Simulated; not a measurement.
## 1T-HgF2 monolayer in a perpendicular field

What dipole does a perpendicular field induce in the 1T-HgF2 monolayer, and does the gap follow? A positive field points along +c.

Program: an electronic-structure code. Level of theory: plane-wave DFT, PBE-D3(BJ), built-in PAW, in the first sound run; inputs show where later runs differ. Results are calculated unless marked as measured.

## 1. Set-up

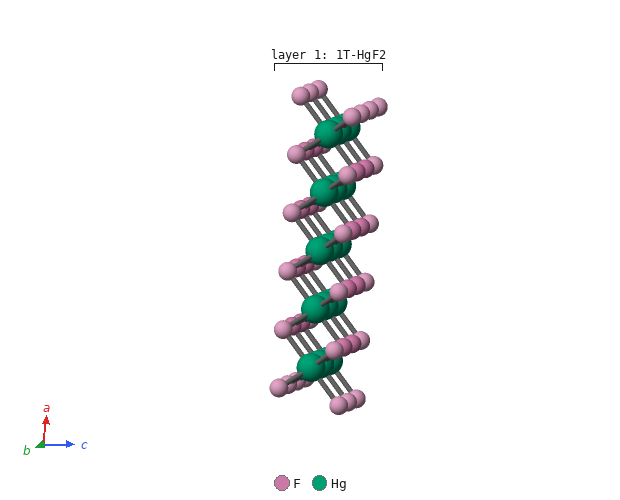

The starting structure, seen from the side, with the c axis across the page (fluorine pink, mercury teal). 4×2×1 cells are drawn. Some periodic images of atoms are drawn too.

The cell holds 3 atoms: 2 F and 1 Hg. Cell: a = 2.568 Å, b = 2.568 Å, c = 35.393 Å, α = 90.0°, β = 90.0°, γ = 120.0°. Vacuum lies along c.

## 2. Relaxing the slab

The starting cell is a guess, so the in-plane lattice and the atoms are relaxed first, with the slab cut off from its images along the normal.

input.yaml reads:

```yaml
crystal:
  lattice:
    - [2.568164, 0.0, 0.0]
    - [-1.284082, 2.2240952651, 0.0]
    - [0.0, 0.0, 35.3925758558]
  atoms:
    - { symbol: F, position: [0.6666666667, 0.3333333333, 0.4690249183] }
    - { symbol: Hg, position: [0.0, 0.0, 0.5] }
    - { symbol: F, position: [0.3333333333, 0.6666666667, 0.5309750817] }
  periodic: [true, true, false]
kpoints:
  mp_grid: { grid: [12, 12, 1] }
hamiltonian:
  xc: pbe
  dispersion: d3bj
scf:
  occupations: { method: fermi_dirac, width: 0.05 }
  convergence: { dr2_threshold: 1.0e-09 }
relax:
  f_tol: 0.004
  max_steps: 90
  cell: {}
output:
  write_potential: true
  write_density: true
  volumetric_format: npy
```

Command:

```sh
$ dft run input.yaml --threads 2 --pin off --max-ram 3072MiB --backend cpu --events-out ev --progress --plain --runs-dir out
```

Numbers of over 12 decimals in the logs are rounded to 6 here.

Log:

```text
Warning: relax.cell: scf.convergence.dr2_threshold = 1e-9 eV is looser than the 2.01804256465e-10 eV advised for a relaxation that steers and ends on the stress (1e-10 eV for each atom of the cell: 3, times the square of relax.cell.stress_2d_tol = 0.05 N/m over 12.2 Å (the atoms' height at the walk's start and 5 Å past either face), 4.101e-2 GPa, over a crystal's default 0.05). What an SCF threshold leaves in a stress goes as its square root, and in the free energy as the threshold itself, and one threshold admits the most on a small cell: [figures from the program's tests cut] Set scf.convergence.dr2_threshold to 2.01804256465e-10 eV or tighter. [rest of the remark cut]
Engine: dft, x86_64-unknown-linux-gnu
Pseudopotentials: kind: paw
Pseudopotential: F, paw, valence charge 7, recommended cutoff 420 eV (normal), F.paw
Pseudopotential: Hg, paw, valence charge 20, recommended cutoff 420 eV (normal), Hg.paw
Functional definition: PBE
  parameter kappa = 0.804
  parameter beta = 0.066725
  exchange = pbe_x(kappa = kappa, mu = beta*pi^2/3)
  correlation = pbe_c(beta = beta)
Crystal: 3 atoms, lattice volume = 202.157 Å³
Basis set: ecut = 420 eV, 4037 PW (Γ), exchange–correlation on 36×36×480 points (8 copies of the dense FFT grid, shifted against one another)
Bands: 21, of which v1, the nominal top of the filled ones, is band 17 counted from 1 (16 counted from 0)
Symmetry: 12 space group operations
Space group: P-3m1 (ITA 164), of the structure as read, at distance tolerance 5.9e-5 Å
k-points: 19 of 144
Non-local potential: F, projectors of the file, l = 0: 2, l = 1: 2, l = 2: 1
Non-local potential: Hg, projectors of the file, l = 0: 3, l = 1: 2, l = 2: 2, l = 3: 1
PAW form: soft (Blöchl's): semilocal exchange-correlation on the pseudo side does not see the compensation charge
PAW one-centre angular grid: F, 110 points (default); XC on 64 Gauss nodes
PAW one-centre angular grid: Hg, 590 points (default); XC on 64 Gauss nodes
Initial density: superposition of atomic densities (neutral atoms: chi_scale 0, normalization atom), corrected by the library's trained network
Initial wavefunctions: pseudopotential atomic-orbital guess
Functional: x = pbe(κ = 0.804, μ = 0.219515), c = pbe(β = 0.066725)
SCF iter   1: F=—  HF=-15414.158206 eV  |F-HF|=—  |Δ(HF+E_count)|=         —  Δρ=1.12e-2  dr2=1.34e-1  ethr=1.77e-3  ⟨swp⟩=17.2  Hψ=4278  notcnv=0
preconditioner: auto → Resta (q_TF=auto, 2.027 Å⁻¹)  ε∞=1.5  [insulator: Δε(μ)=1.568 eV  Ē_g=18.574 eV  σ=0.050 eV  W_gap=1.00  n_scr=22 (ndim 8)  ℏωp=13.3 eV  f_vac=0.856  D(μ)=0.00/eV (n_scr^D=0)  ε∞_Penn≈1.5  vacuum switching on, ρ_ref=2.5e-2 e/Å³]
SCF iter   2: F=—  HF=-15414.126026 eV  |F-HF|=—  |Δ(HF+E_count)|=   3.22e-2  Δρ=4.04e-3  dr2=9.27e-3  ethr=3.95e-4  ⟨swp⟩=5.2  Hψ=1242  notcnv=0
SCF iter   3: F=—  HF=-15414.128090 eV  |F-HF|=—  |Δ(HF+E_count)|=   2.06e-3  Δρ=1.43e-3  dr2=1.24e-3  ethr=2.73e-5  ⟨swp⟩=4.3  Hψ=1141  notcnv=0
SCF iter   4: F=—  HF=-15414.128133 eV  |F-HF|=—  |Δ(HF+E_count)|=   4.35e-5  Δρ=4.57e-4  dr2=2.17e-4  ethr=3.64e-6  ⟨swp⟩=4.1  Hψ=1186  notcnv=0
SCF iter   5: F=—  HF=-15414.128127 eV  |F-HF|=—  |Δ(HF+E_count)|=   6.38e-6  Δρ=6.57e-5  dr2=3.61e-6  ethr=6.38e-7  ⟨swp⟩=4.5  Hψ=1086  notcnv=0
SCF iter   6: F=—  HF=-15414.127995 eV  |F-HF|=—  |Δ(HF+E_count)|=   1.32e-4  Δρ=2.56e-5  dr2=7.93e-7  ethr=1.06e-8  ⟨swp⟩=4.3  Hψ=1138  notcnv=0
SCF iter   7: F=—  HF=-15414.127995 eV  |F-HF|=—  |Δ(HF+E_count)|=   2.46e-7  Δρ=3.61e-6  dr2=1.59e-8  ethr=2.33e-9  ⟨swp⟩=3.2  Hψ=907  notcnv=0
SCF iter   8: F=-15414.127995 eV  HF=-15414.127995 eV  |F-HF|=5.82e-10  |Δ(HF+E_count)|=   1.43e-8  Δρ=4.58e-7  dr2=1.61e-10  ethr=2.94e-12  ⟨swp⟩=12.8  Hψ=4480  notcnv=0
SCF 1 converged in 8 iterations: F = -15414.127995 eV  dr2 = 1.61e-10
  greatest PAW one-centre occupation: 1.003 electrons in one spin orbital (limit 2), on the Hg atom at site 1 (counted from 0), in its partial waves of l = 1
relax step   1: F+E_penalty+E_count = -15414.12799495 eV  Δ(F+E_penalty+E_count) = +0.000e0 eV  max|allowed force component| = 2.046e1 eV/Å  Δτ_max = 0.0000 Å  P = +156.181 N/m  Ω = 202.157 Å³  fix = [c, alpha, beta]  reactions: c +0.000 N/m  (8 SCF iters, accepted)
Crystal: 3 atoms, lattice volume = 212.201 Å³
Basis set: ecut = 420 eV, 4265 PW (Γ), exchange–correlation on 36×36×480 points (8 copies of the dense FFT grid, shifted against one another)
Initial density: handed on by an earlier stage of this run
Initial wavefunctions: those handed on with the density
iter 1 solved again at ethr=1.73e-3 eV; its pass at ethr=3.10e-3 eV (dr2=5.90e-1 eV) is discarded
SCF iter   1: F=—  HF=-15422.230578 eV  |F-HF|=—  |Δ(HF+E_count)|=         —  Δρ=1.89e-2  dr2=5.86e-1  ethr=1.73e-3  ⟨swp⟩=1.5  Hψ=3534  notcnv=0
preconditioner: auto → Resta (q_TF=auto, 2.011 Å⁻¹)  ε∞=1.6  [insulator: Δε(μ)=1.400 eV  Ē_g=16.641 eV  σ=0.050 eV  W_gap=1.00  n_scr=22 (ndim 8)  ℏωp=13.0 eV  f_vac=0.849  D(μ)=0.00/eV (n_scr^D=0)  ε∞_Penn≈1.6  vacuum switching on, ρ_ref=2.0e-2 e/Å³]
SCF iter   2: F=—  HF=-15422.000417 eV  |F-HF|=—  |Δ(HF+E_count)|=   2.30e-1  Δρ=5.48e-3  dr2=3.34e-2  ethr=1.72e-3  ⟨swp⟩=5.3  Hψ=1104  notcnv=0
SCF iter   3: F=—  HF=-15421.992788 eV  |F-HF|=—  |Δ(HF+E_count)|=   7.63e-3  Δρ=1.23e-3  dr2=1.19e-3  ethr=9.82e-5  ⟨swp⟩=4.7  Hψ=1278  notcnv=0  defer=1
SCF iter   4: F=—  HF=-15421.992985 eV  |F-HF|=—  |Δ(HF+E_count)|=   1.98e-4  Δρ=3.70e-4  dr2=1.73e-4  ethr=3.50e-6  ⟨swp⟩=3.9  Hψ=1112  notcnv=0
SCF iter   5: F=—  HF=-15421.992964 eV  |F-HF|=—  |Δ(HF+E_count)|=   2.15e-5  Δρ=2.25e-4  dr2=6.35e-5  ethr=5.09e-7  ⟨swp⟩=3.5  Hψ=933  notcnv=0
SCF iter   6: F=—  HF=-15421.993077 eV  |F-HF|=—  |Δ(HF+E_count)|=   1.14e-4  Δρ=3.88e-5  dr2=1.77e-6  ethr=1.87e-7  ⟨swp⟩=3.6  Hψ=908  notcnv=0
SCF iter   7: F=—  HF=-15421.993046 eV  |F-HF|=—  |Δ(HF+E_count)|=   3.10e-5  Δρ=9.46e-6  dr2=6.92e-8  ethr=5.22e-9  ⟨swp⟩=3.4  Hψ=987  notcnv=0
SCF iter   8: F=—  HF=-15421.993047 eV  |F-HF|=—  |Δ(HF+E_count)|=   6.45e-8  Δρ=2.45e-6  dr2=7.10e-9  ethr=2.04e-10  ⟨swp⟩=3.9  Hψ=1095  notcnv=0
SCF iter   9: F=-15421.993047 eV  HF=-15421.993047 eV  |F-HF|=1.76e-10  |Δ(HF+E_count)|=  6.97e-10  Δρ=2.48e-7  dr2=4.72e-11  ethr=2.94e-12  ⟨swp⟩=14.2  Hψ=3815  notcnv=0
SCF 2 converged in 9 iterations: F = -15421.993047 eV  dr2 = 4.72e-11
  greatest PAW one-centre occupation: 1.001 electrons in one spin orbital (limit 2), on the Hg atom at site 1 (counted from 0), in its partial waves of l = 1
[...]
relax step  16: F+E_penalty+E_count = -15428.83805449 eV  Δ(F+E_penalty+E_count) = -2.191e-2 eV  max|allowed force component| = 5.137e-2 eV/Å  Δτ_max = 0.1275 Å  P = -0.576 N/m  Ω = 406.056 Å³  energy of the carried Pulay correction = -4.530e-2 eV  fix = [c, alpha, beta]  reactions: c -0.000 N/m  (9 SCF iters, accepted)
relax step  17: F+E_penalty+E_count = -15428.84425528 eV  Δ(F+E_penalty+E_count) = -6.201e-3 eV  max|allowed force component| = 1.419e-2 eV/Å  Δτ_max = 0.0077 Å  P = -0.008 N/m  Ω = 401.621 Å³  energy of the carried Pulay correction = -4.088e-2 eV  fix = [c, alpha, beta]  reactions: c -0.000 N/m  (7 SCF iters, accepted)
relax step  18: F+E_penalty+E_count = -15428.84379771 eV  Δ(F+E_penalty+E_count) = +4.576e-4 eV  max|allowed force component| = 1.625e-3 eV/Å  Δτ_max = 0.0051 Å  P = +0.006 N/m  Ω = 402.139 Å³  energy of the carried Pulay correction = -4.140e-2 eV  fix = [c, alpha, beta]  reactions: c +0.000 N/m  (6 SCF iters, accepted)
relax step  19: F+E_penalty+E_count = -15428.90230205 eV  Δ(F+E_penalty+E_count) = -5.850e-2 eV  max|allowed force component| = 6.186e-3 eV/Å  Δτ_max = 0.0000 Å  P = +0.675 N/m  Ω = 402.139 Å³  fix = [c, alpha, beta]  reactions: c +0.000 N/m  stress off target by 6.75e-1 N/m on what of the cell is left free  SCF on the basis re-selected at this cell (its energy is not comparable with the rows above)  (7 SCF iters)
relax step  20: F+E_penalty+E_count = -15428.90460323 eV  Δ(F+E_penalty+E_count) = -2.301e-3 eV  max|allowed force component| = 1.450e-3 eV/Å  Δτ_max = 0.0193 Å  P = +0.263 N/m  Ω = 408.093 Å³  energy of the carried Pulay correction = -2.527e-3 eV  fix = [c, alpha, beta]  reactions: c +0.000 N/m  (8 SCF iters, accepted)
relax step  21: F+E_penalty+E_count = -15428.90379438 eV  Δ(F+E_penalty+E_count) = +8.089e-4 eV  max|allowed force component| = 3.579e-3 eV/Å  Δτ_max = 0.0127 Å  P = +0.011 N/m  Ω = 411.911 Å³  energy of the carried Pulay correction = -4.320e-3 eV  fix = [c, alpha, beta]  reactions: c +0.000 N/m  (7 SCF iters, accepted)
iter 1 solved again at ethr=2.08e-6 eV; its pass at ethr=3.10e-3 eV (dr2=7.06e-4 eV) is discarded
SCF iter   1: F=—  HF=-15428.905483 eV  |F-HF|=—  |Δ(HF+E_count)|=         —  Δρ=1.32e-4  dr2=6.47e-6  ethr=2.08e-6  ⟨swp⟩=4.5  Hψ=4130  notcnv=0
preconditioner: auto → Resta (q_TF=auto, 1.800 Å⁻¹)  ε∞=1.5  [insulator: Δε(μ)=1.860 eV  Ē_g=13.207 eV  σ=0.050 eV  W_gap=1.00  n_scr=20 (ndim 8)  ℏωp=9.3 eV  f_vac=0.866  D(μ)=0.00/eV (n_scr^D=0)  ε∞_Penn≈1.5  vacuum switching on, ρ_ref=1.3e-2 e/Å³]
SCF iter   2: F=—  HF=-15428.907288 eV  |F-HF|=—  |Δ(HF+E_count)|=   1.80e-3  Δρ=6.21e-5  dr2=2.77e-6  ethr=1.90e-8  ⟨swp⟩=3.3  Hψ=980  notcnv=0
SCF iter   3: F=—  HF=-15428.908015 eV  |F-HF|=—  |Δ(HF+E_count)|=   7.27e-4  Δρ=3.28e-5  dr2=6.49e-7  ethr=8.14e-9  ⟨swp⟩=3.3  Hψ=793  notcnv=0
SCF iter   4: F=—  HF=-15428.908343 eV  |F-HF|=—  |Δ(HF+E_count)|=   3.28e-4  Δρ=2.41e-6  dr2=6.31e-9  ethr=1.91e-9  ⟨swp⟩=2.9  Hψ=792  notcnv=0
iter 5 met the thresholds in force, and the SCF goes on: an eigenvalue changes by 2.95 meV, over its tolerance of 1.05 meV (output.eigenvalues, Limitations)
SCF iter   5: F=-15428.908348 eV  HF=-15428.908348 eV  |F-HF|=4.17e-7  |Δ(HF+E_count)|=   4.87e-6  Δρ=3.92e-7  dr2=2.03e-10  ethr=2.94e-12  ⟨swp⟩=21.1  Hψ=3760  notcnv=0
iter 6 met the thresholds in force, and the SCF goes on: an eigenvalue changes by 6.23 meV, over its tolerance of 1.01 meV (output.eigenvalues, Limitations)
SCF iter   6: F=-15428.908348 eV  HF=-15428.908348 eV  |F-HF|=3.49e-8  |Δ(HF+E_count)|=   3.82e-7  Δρ=6.77e-8  dr2=1.16e-11  ethr=1.00e-12  ⟨swp⟩=9.9  Hψ=2744  notcnv=0
Mixer restart at iter 6: flushing history
SCF iter   7: F=-15428.908348 eV  HF=-15428.908348 eV  |F-HF|=3.27e-11  |Δ(HF+E_count)|=   3.50e-8  Δρ=2.52e-8  dr2=3.83e-12  ethr=1.00e-12  ⟨swp⟩=9.0  Hψ=2476  notcnv=0
SCF 22 converged in 7 iterations: F = -15428.908348 eV  dr2 = 3.83e-12
relax step  22: F+E_penalty+E_count = -15428.90834823 eV  Δ(F+E_penalty+E_count) = -4.554e-3 eV  max|allowed force component| = 3.102e-3 eV/Å  Δτ_max = 0.0000 Å  P = +0.044 N/m  Ω = 411.911 Å³  fix = [c, alpha, beta]  reactions: c +0.000 N/m  stress off target by 4.38e-2 N/m on what of the cell is left free  SCF on the basis re-selected at this cell (its energy is not comparable with the rows above)  (7 SCF iters)
basis re-selected at this cell: Δ(F+E_penalty+E_count) = -4.554e-3 eV, ΔP = +0.033 N/m vs the last step (what re-selecting the basis moved, of the pressure what is left beyond the Pulay correction that the steps carried, after the strain that the cell walked since its last selection, with what the two solves' SCF thresholds leave and, on support functions, any second-order correction that the steps lacked; it is no m [...]
WARN: The output density's exchange-correlation potential varies sharply where the density is thin. Do not read a vacuum level from v_tot or v_xc, or from such a field of the output density. On a cell that repeats whose density bears no net charge and no dipole along the vacuum's axis use v_es (v_loc + v_h of the components); under efield.dipole_correction with no amplitude use v_es + v_field, which holds any externa [...]
SCF converged after 7 iterations
an eigenvalue changed by more than its tolerance at an iteration that met the thresholds in force, so the SCF went on 2 times, its first undamped step at iteration 6: the last check found none over its tolerance
Free energy (F): -15428.908348 eV
Harris-Foulkes:  -15428.908348 eV  (|F-HF|=3.27e-11)
Internal energy: -15428.908348 eV  (E = F + TS)
E sigma→0 (E₀):  -15428.908348 eV
Fermi energy:    -7.199375 eV
--- Per-component energies (eV) ---
  E_band       = -1005.311256
  E_kinetic    = 1011.135699
  E_local      = -75244.081164  (includes V_loc(G=0)·N_el)
  E_nonlocal   = 223.991076
  E_hartree    = 37018.628704
  E_xc         = -376.435182
  E_vxc        = -462.030453  (∫ρ·V_xc dr)
  E_paw        = -10345.284451  (= ΣΔE_a)
  E_vpaw       = -571.589370  (= ΣTr[D̂ρ^β])
  E_aug_tail   = 0.005272  (compensation charges beyond the density's cutoff)
  E_ewald      = 32283.379066
  E_disp       = -0.247367  (pairwise vdW)
  E_smearing   = -0.000000  (= −TS)
  E_closure    = 0.000000  (closes the sum)
  Σ components = -15428.908348   (vs F -15428.908348, Δ=0.00e0)
--- Forces (eV/Å), atoms counted from 1 ---
  atom   1  F     -0.00000000     0.00000000     0.00310188
  atom   2  Hg    -0.00000000     0.00000000     0.00000000
  atom   3  F      0.00000000    -0.00000000    -0.00310188
  max |Σ_I F_I| component: 4.63e-18 eV/Å
--- 2D stress c σ (N/m, compression-positive) ---
        0.043832       0.000000      -0.000000
        0.000000       0.043832      -0.000000
       -0.000000      -0.000000       0.000000
  P = ½ c Tr σ = 0.0438 N/m
--- Band table (eV; the first three rows and the last of 19) ---
  k-point 0: bands = [... 13 lower, -10.0851, -9.7213, -8.1836, -8.1836, -6.3232, -1.7321 (-1.7321°), -0.1780, 0.0854]
  k-point 1: bands = [... 13 lower, -9.8637, -9.6888, -8.2874, -8.2105, -6.1547, -1.5980 (-1.5980°), -0.0848, 0.1911]
  k-point 2: bands = [... 13 lower, -9.7838, -9.6182, -8.5499, -8.2728, -5.6936, -1.2262 (-1.2262°), 0.1891, 0.5064]
  k-point 18: bands = [... 13 lower, -10.1409, -10.1409, -8.7967, -8.7967, -3.2963, 1.5766, 1.7800, 1.7800]
  ° read free of the cell's end (the report's vacuum.weakly_bound_levels)
--- Relaxed structure (18 steps of the walk, 18 accepted, 4 SCFs on fresh bases) ---
  F+E_penalty+E_count = -15428.90834823 eV   max|allowed force component| = 3.102e-3 eV/Å   (the final SCF, on the basis selected at the relaxed cell)
  cell:  # Å, volume = 411.9108 Å³
    - [3.665896, 0, 0]
    - [-1.832948, 3.174759, 0]
    - [0, 0, 35.3925758558]
  atoms:
    - { symbol: F, position: [0.666667, 0.333333, 0.471332] }
    - { symbol: Hg, position: [0, 0, 0.500000] }
    - { symbol: F, position: [0.333333, 0.666667, 0.528668] }
```

Wall time 1.7 min (2 threads of Intel Xeon Platinum 8375C at 2.90GHz (Ice Lake), shared host); peak memory 0.69 GiB; 3.3 min of CPU time.

Relaxation path:

| step | energy less that of the first step (eV) | largest force component (eV/Å) | volume (Å³) |
| --- | --- | --- | --- |
| 1 | 0.0000 | 20.4556 | 202.16 |
| 2 | -7.8651 | 10.1541 | 212.20 |
| 3 | -11.6306 | 3.8292 | 229.11 |
| 4 | -12.8523 | 1.4735 | 250.71 |
| 5 | -13.2067 | 0.3875 | 273.11 |
| 6 | -13.2206 | 0.0961 | 275.95 |
| 7 | -13.2220 | 0.0007 | 275.42 |
| 8 | -13.2221 | 0.0001 | 275.28 |
| 9* | -13.7150 | 0.0215 | 275.28 |
| 10 | -14.0396 | 0.0361 | 298.76 |
| 11 | -14.2495 | 0.1333 | 323.26 |
| 12 | -14.3252 | 0.1091 | 348.67 |
| 13 | -14.3252 | 0.0017 | 351.33 |
| 14* | -14.5739 | 0.0087 | 351.33 |
| 15 | -14.6881 | 0.2019 | 378.49 |
| 16 | -14.7101 | 0.0514 | 406.06 |
| 17 | -14.7163 | 0.0142 | 401.62 |
| 18 | -14.7158 | 0.0016 | 402.14 |
| 19* | -14.7743 | 0.0062 | 402.14 |
| 20 | -14.7766 | 0.0014 | 408.09 |
| 21 | -14.7758 | 0.0036 | 411.91 |
| 22* | -14.7804 | 0.0031 | 411.91 |

Relaxation steps marked * repeat the geometry before them on a plane-wave basis chosen anew for their cell, so energy and pressure can jump there.

Forces are held to the 12 operations that the run works with; a distortion that breaks them can't arise in this run.

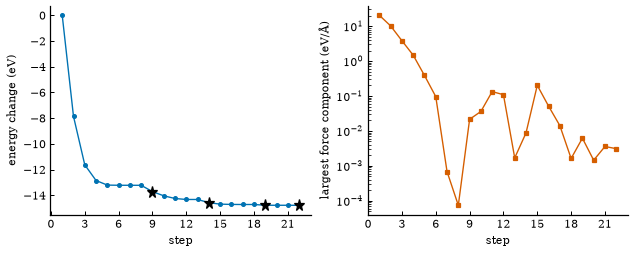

Energy and largest force along the relaxation. Stars mark steps on a basis chosen anew.

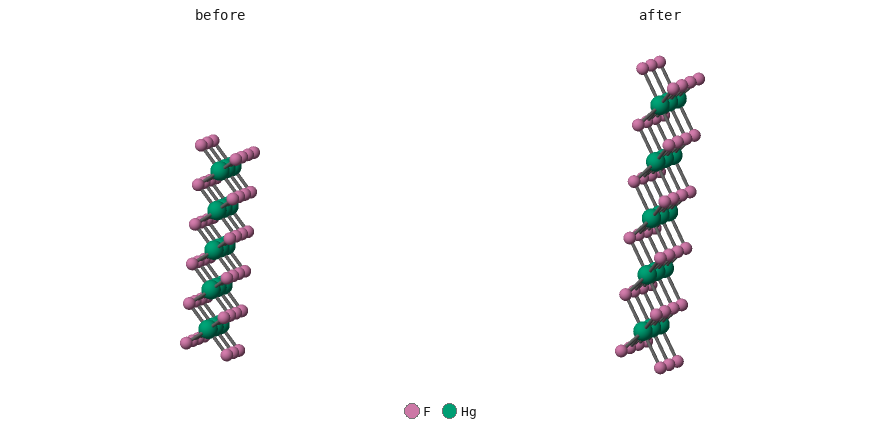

Before and after, at one scale.

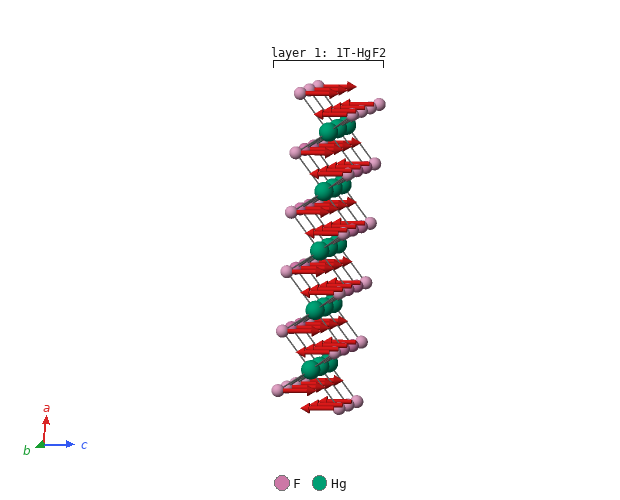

Displacements in the relaxation, exaggerated, measured against the changing cell; the longest in the cell stands for 0.08 Å. 4×2×1 cells are drawn. Some periodic images of atoms are drawn too.

| cell as run | before | after | change |
| --- | --- | --- | --- |
| a (Å) | 2.568 | 3.666 | +42.7 % |
| b (Å) | 2.568 | 3.666 | +42.7 % |

The atoms that moved most (Å, along periodic axes as changes of fractional coordinates times the final cell, across vacuum about the mean position):

| atom | dx | dy | dz | length |
| --- | --- | --- | --- | --- |
| F3 | 0.000 | 0.000 | -0.082 | 0.082 |
| F1 | 0.000 | 0.000 | 0.082 | 0.082 |

The relaxed structure:

```xyz
3
Lattice="3.6659 0.0000 0.0000 -1.8329 3.1748 0.0000 0.0000 0.0000 35.3926" Properties=species:S:1:pos:R:3
F     1.8329    1.0583   16.6816
Hg    0.0000    0.0000   17.6963
F     0.0000    2.1165   18.7109
```

This step gave:

```
gap on the k-mesh : 1.860 eV
```

The lattice constant a goes from 2.568 to 3.666 Å.

(Continued in part 2 of 4.)

[Logs are printed without paths, hosts, clocks, repeated set-up lines and the standing remarks that a program may print on its own settings, such as how far it seeks lower states.]

[Hosts, paths, dates, database ids (printed as entryN), source tags and the programs' standing remarks are cut or masked in the printed files.]

[Maps of the electrostatic potential energy from the program leave out the sawtooth potential of an applied field or a dipole correction, so their vacuum need not be flat; planar profiles and work functions include it.]
